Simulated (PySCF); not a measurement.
# NMR shielding calculation of C₃H₁₀Si₂

System: C₃H₁₀Si₂, SMILES C1C[SiH2][SiH2]C1.
Method: GIAO PBE0/pcSseg-1 NMR shielding, non-relativistic, gas phase (PySCF 2.14.0).

The geometry comes from this level: GFN2-xTB. Figures and captions count atoms from 1; the log counts them from 0 in places.

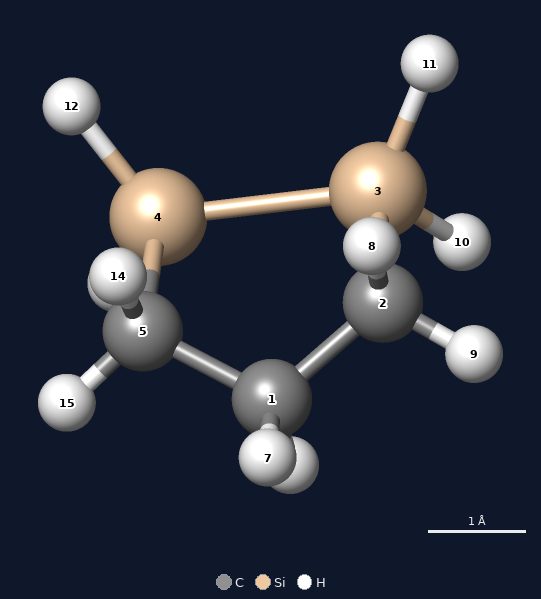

Figure 1. The input geometry (ball-and-stick view, seen at a tilt; atoms are numbered from 1 in the order of the input).

Input file
```
{"job": {"xc": "PBE0", "basis": "pcSseg-1", "kind": "nmr", "pop": false}, "charge": 0, "multiplicity": 1}
C     -0.964490    -0.704739    -0.545660
C      0.219749    -1.399382     0.128869
Si     1.704679    -0.190431     0.181959
Si     0.349875     1.682712     0.154965
C     -1.262541     0.650077     0.099002
H     -0.735866    -0.554837    -1.605220
H     -1.851199    -1.345330    -0.495346
H     -0.065644    -1.679340     1.145350
H      0.449276    -2.327288    -0.395463
H      2.559259    -0.409823    -0.993455
H      2.536834    -0.472281     1.357705
H      0.326609     2.583161     1.313735
H      0.425477     2.540969    -1.035802
H     -1.632054     0.486041     1.113674
H     -2.064377     1.148480    -0.446224
```

The first line tells a small driver script what to run in PySCF; the rest is the geometry in Å.

Machine: 1 CPU thread, shared host.

Launched with:
```bash
OMP_NUM_THREADS=1 python <driver script> task.json out
```

Output
```
coarse grid: 12712 points
cycle   1  E = -698.8218112773  dE =  2.531e-01  |g| = 3.851e-01  |ddm| = 3.356e+00
cycle   2  E = -698.7955305106  dE =  2.628e-02  |g| = 4.917e-01  |ddm| = 8.080e-01
cycle   3  E = -698.8616497989  dE = -6.612e-02  |g| = 3.425e-02  |ddm| = 5.148e-01
cycle   4  E = -698.8619498977  dE = -3.001e-04  |g| = 1.119e-02  |ddm| = 5.503e-02
cycle   5  E = -698.8619810347  dE = -3.114e-05  |g| = 3.316e-03  |ddm| = 1.629e-02
cycle   6  E = -698.8619841907  dE = -3.156e-06  |g| = 5.283e-04  |ddm| = 3.857e-03
final grid: 111200 points
cycle   7  E = -698.8910007641  dE = -2.119e-05  |g| = 6.632e-03  |ddm| = 2.016e-02
cycle   8  E = -698.8909911980  dE =  9.566e-06  |g| = 8.856e-03  |ddm| = 1.421e-02
cycle   9  E = -698.8910122428  dE = -2.104e-05  |g| = 3.246e-04  |ddm| = 8.596e-03
cycle  10  E = -698.8910122669  dE = -2.413e-08  |g| = 4.082e-05  |ddm| = 4.706e-04
cycle  11  E = -698.8910122674  dE = -4.527e-10  |g| = 7.291e-06  |ddm| = 6.717e-05
```

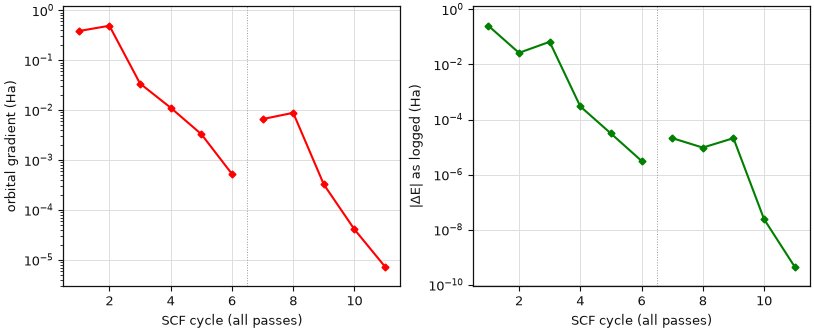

Figure 2. Convergence of the self-consistent field: orbital gradient and size of the energy change against the SCF cycle. The dotted line marks the change from a coarse to the final integration grid. The first 6 cycles use a coarse grid, the final grid takes over at cycle 7, and the field converges after 11 cycles in all.

```
converged SCF energy = -698.8910122674

GIAO shielding tensors (ppm)
atom      isotropic    diamagn.    paramagn.     s11        s22        s33       span
  0 C      157.962     247.998     -90.036    140.127    162.286    171.474     31.347
  1 C      172.383     251.940     -79.557    156.842    166.692    193.614     36.771
  2 Si     422.819     880.087    -457.268    389.718    404.567    474.173     84.455
  3 Si     422.839     880.087    -457.249    389.717    404.603    474.197     84.480
  4 C      172.391     251.939     -79.548    156.848    166.701    193.623     36.775
  5 H       30.654      31.778      -1.124     25.999     28.581     37.383     11.384
  6 H       29.236      30.383      -1.147     23.041     27.631     37.037     13.996
  7 H       31.132      31.510      -0.378     26.110     28.703     38.584     12.474
  8 H       30.204      30.335      -0.131     24.711     27.737     38.163     13.452
  9 H       27.966      28.978      -1.012     24.339     25.268     34.290      9.950
 10 H       27.869      28.819      -0.951     24.308     25.200     34.098      9.789
 11 H       27.869      28.820      -0.951     24.309     25.201     34.099      9.790
 12 H       27.965      28.976      -1.011     24.338     25.268     34.288      9.950
 13 H       31.132      31.509      -0.377     26.109     28.703     38.584     12.476
 14 H       30.204      30.333      -0.129     24.711     27.737     38.162     13.451
```

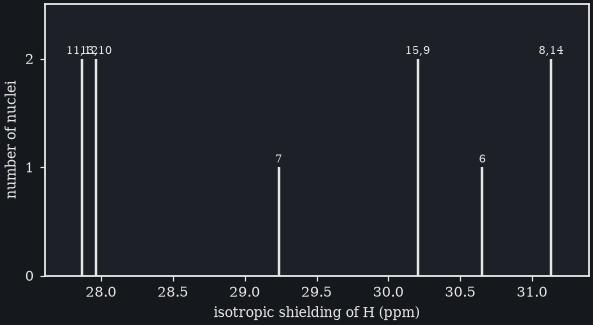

Figure 3. Isotropic shieldings of the hydrogen nuclei in this fixed geometry, labelled by atom number; shielding grows to the right, so chemical shift grows to the left. The least shielded is H11 (27.9 ppm), the most shielded H14 (31.1 ppm).

Summary

```csv
quantity,value
outcome,converged
total energy,−698.891012 hartree
HOMO,−7.69 eV
LUMO,0.13 eV
dipole moment,0.75 D
"isotropic shielding, C",158.0 to 172.4 ppm
"isotropic shielding, Si",422.8 ppm
"isotropic shielding, H",27.9 to 31.1 ppm
wall time,8.1 s
peak memory,0.93 GiB
```

Hardware: one thread of AMD EPYC 9R45. The machine was shared with other jobs.
